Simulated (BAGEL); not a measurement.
# C2H2S (ethenethione) at B3LYP/def2-TZVP (density fitting with cc-pvqz-jkfit)

Aim: the energy change on altering one bond length of C2H2S (ethenethione) at B3LYP/def2-TZVP (density fitting with cc-pvqz-jkfit), from 2 runs. 

Program for the calculation: BAGEL 1.2.2.

1 further run of the same task is left out (set aside as unsound or not needed). Runs told in other sessions of the task aren't counted.

**1. The system as given**

The species is C2H2S (5 atoms), meant as a singlet with charge 0. SMILES: `C=C=S`. Geometry: relaxed at PBE0-D4/def2-TZVP.

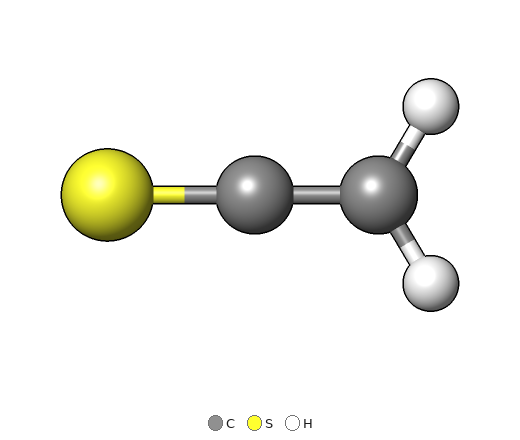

The structure, seen from a chosen angle (carbon grey, sulfur yellow, hydrogen white).

**2. A single-point energy at B3LYP/def2-TZVP (density fitting with cc-pvqz-jkfit)**

job.json

```json
{ "bagel" : [

{
  "title" : "molecule",
  "basis" : "def2-tzvp.json",
  "df_basis" : "cc-pvqz-jkfit",
  "angstrom" : true,
  "geometry" : [
    { "atom" : "C", "xyz" : [       0.548210,      -0.249340,       0.104130 ] },
    { "atom" : "C", "xyz" : [      -0.620590,       0.282310,      -0.117960 ] },
    { "atom" : "S", "xyz" : [      -2.011740,       0.915010,      -0.382210 ] },
    { "atom" : "H", "xyz" : [       1.399960,       0.016540,      -0.510810 ] },
    { "atom" : "H", "xyz" : [       0.684170,      -0.964520,       0.906870 ] }
  ]
},

{ "title" : "ks", "xc_func" : "b3lyp" },

{ "title" : "print", "file" : "orbitals.molden", "orbitals" : true }

]}
```

The basis set def2-TZVP is read from a file made from the Basis Set Exchange's data (not shown).

On the command line:

```
$ BAGEL_NUM_THREADS=1 BAGEL job.json > job.out
```

Output:

```text
* using 1 threads per process

  ===============================================================
  ===============================================================

  *** Geometry ***

  { "atom" : "C", "xyz" : [      1.035967,     -0.471184,      0.196777 ] },
  { "atom" : "C", "xyz" : [     -1.172745,      0.533489,     -0.222912 ] },
  { "atom" : "S", "xyz" : [     -3.801638,      1.729118,     -0.722272 ] },
  { "atom" : "H", "xyz" : [      2.645541,      0.031256,     -0.965291 ] },
  { "atom" : "H", "xyz" : [      1.292894,     -1.822679,      1.713736 ] },

  Number of auxiliary basis functions:      462

  Since a DF basis is specified, we compute 2- and 3-index integrals:
    o Being stored without compression. Storage requirement is 0.046 GB

  Number of basis functions:      111
  Number of electrons      :       30

    * METHOD: MOLECULE                             0.24

  *** Kohn-Sham DFT ***

    * Removing 7273 points whose weight is below 1.00e-10
    * Grid points: 67257

  === Nuclear Repulsion ===
    79.1734326691

       - DIIS with orbital gradients will be used.

  === KS iteration (b3lyp / def2-tzvp.json) ===
      0       -373.04228229          0.19255018           0.28
      1       -283.30904120          0.26487016           0.26
      2       -335.12459960          0.19009828           0.26
      3       -459.81352313          0.14485866           0.26
      4       -470.81679563          0.08583321           0.26
      5       -474.71713376          0.05043367           0.27
      6       -475.41404385          0.02237849           0.27
      7       -475.59701792          0.00775850           0.27
      8       -475.61781489          0.00118822           0.27
      9       -475.61811545          0.00070701           0.27
     10       -475.61834920          0.00009231           0.27
     11       -475.61835303          0.00002571           0.28
     12       -475.61835334          0.00000367           0.27
     13       -475.61835334          0.00000152           0.27
     14       -475.61835334          0.00000039           0.28
     15       -475.61835334          0.00000032           0.28
     16       -475.61835334          0.00000007           0.28
     17       -475.61835334          0.00000001           0.28
     18       -475.61835334          0.00000000           0.29
    * SCF iteration converged.

    * Permanent dipole moment:
           (   -0.359188,     0.163368,    -0.068273) a.u.

    * METHOD: KS                                   5.56

    * METHOD: PRINT                                0.03

  ===============================================================
```

Wall time 6 s (1 thread of Arm Neoverse V1, shared host); peak memory 0.37 GiB.

**3. The distorted shape at the same level**

dft.json

```json
{ "bagel": [

{
  "title": "molecule",
  "basis": "def2-tzvp.json",
  "df_basis": "cc-pvqz-jkfit",
  "angstrom": true,
  "geometry": [
    { "atom": "C", "xyz": [    0.480232,    0.108238,   -0.297227 ] },
    { "atom": "C", "xyz": [   -0.688568,    0.639888,   -0.519317 ] },
    { "atom": "S", "xyz": [   -2.079718,    1.272588,   -0.783567 ] },
    { "atom": "H", "xyz": [    1.331982,    0.374118,   -0.912167 ] },
    { "atom": "H", "xyz": [    0.684170,   -0.964520,    0.906870 ] }
  ]
},
{
  "title": "ks",
  "xc_func": "b3lyp"
},
{
  "title": "print",
  "file": "orbitals.molden",
  "orbitals": true
}

]}
```

The basis set def2-TZVP is read from a file made from the Basis Set Exchange's data (not shown).

On the command line:

```
$ BAGEL_NUM_THREADS=1 BAGEL dft.json > dft.out
```

Output:

```text
* using 1 threads per process

  ===============================================================
  ===============================================================

  *** Geometry ***

  { "atom" : "C", "xyz" : [      0.907507,      0.204540,     -0.561678 ] },
  { "atom" : "C", "xyz" : [     -1.301205,      1.209213,     -0.981367 ] },
  { "atom" : "S", "xyz" : [     -3.930097,      2.404843,     -1.480727 ] },
  { "atom" : "H", "xyz" : [      2.517081,      0.706981,     -1.723746 ] },
  { "atom" : "H", "xyz" : [      1.292894,     -1.822679,      1.713736 ] },

  Number of auxiliary basis functions:      462

  Since a DF basis is specified, we compute 2- and 3-index integrals:
    o Being stored without compression. Storage requirement is 0.046 GB

  Number of basis functions:      111
  Number of electrons      :       30

    * METHOD: MOLECULE                             0.24

  *** Kohn-Sham DFT ***

    * Removing 6774 points whose weight is below 1.00e-10
    * Grid points: 67756

  === Nuclear Repulsion ===
    77.6068670003

       - DIIS with orbital gradients will be used.

  === KS iteration (b3lyp / def2-tzvp.json) ===
      0       -373.75842002          0.19203767           0.28
      1       -286.23943945          0.25565118           0.27
      2       -336.18259916          0.19003530           0.27
      3       -463.77484174          0.11438361           0.27
      4       -472.51033256          0.07437105           0.27
      5       -474.99512593          0.03691260           0.27
      6       -475.48203546          0.01240474           0.27
      7       -475.52612643          0.00638818           0.27
      8       -475.53939054          0.00180284           0.27
      9       -475.54069861          0.00025432           0.27
     10       -475.54071983          0.00006124           0.27
     11       -475.54072112          0.00002546           0.27
     12       -475.54072135          0.00000995           0.27
     13       -475.54072139          0.00000320           0.28
     14       -475.54072140          0.00000114           0.29
     15       -475.54072140          0.00000033           0.28
     16       -475.54072140          0.00000019           0.28
     17       -475.54072140          0.00000004           0.27
     18       -475.54072140          0.00000002           0.27
     19       -475.54072140          0.00000002           0.27
     20       -475.54072140          0.00000000           0.27
    * SCF iteration converged.

    * Permanent dipole moment:
           (   -0.338039,     0.156893,    -0.067996) a.u.

    * METHOD: KS                                   6.12

    * METHOD: PRINT                                0.03

  ===============================================================
```

Wall time 6.6 s (1 thread of Arm Neoverse V1, shared host); peak memory 0.37 GiB.

**4. Outcome**

At B3LYP/def2-TZVP (density fitting with cc-pvqz-jkfit):

| quantity | value |
| --- | --- |
| first shape: total energy | -475.61835 Eh |
| first shape: dipole moment | 1.02 D |
| first shape: HOMO energy | -6.39 eV |
| first shape: LUMO energy | -2.35 eV |
| first shape: HOMO–LUMO gap | 4.04 eV |
| distorted shape: total energy | -475.54072 Eh |
| distorted shape: dipole moment | 0.96 D |
| distorted shape: HOMO energy | -6.41 eV |
| distorted shape: LUMO energy | -3.08 eV |
| distorted shape: HOMO–LUMO gap | 3.34 eV |
| energy change with the C1–H5 bond stretched from 1.084 to 1.625 Å | 2.112 eV |

One bond (distorted shape) is far stretched, which a spin-restricted single reference describes badly; a broken-symmetry solution may lie lower. With the C1–H5 bond stretched from 1.084 to 1.625 Å the energy rises by 2.11 eV (204 kJ/mol). The first shape isn't relaxed at this level, so the change isn't measured from a minimum. A restricted reference can't describe the breaking bond well at this length.
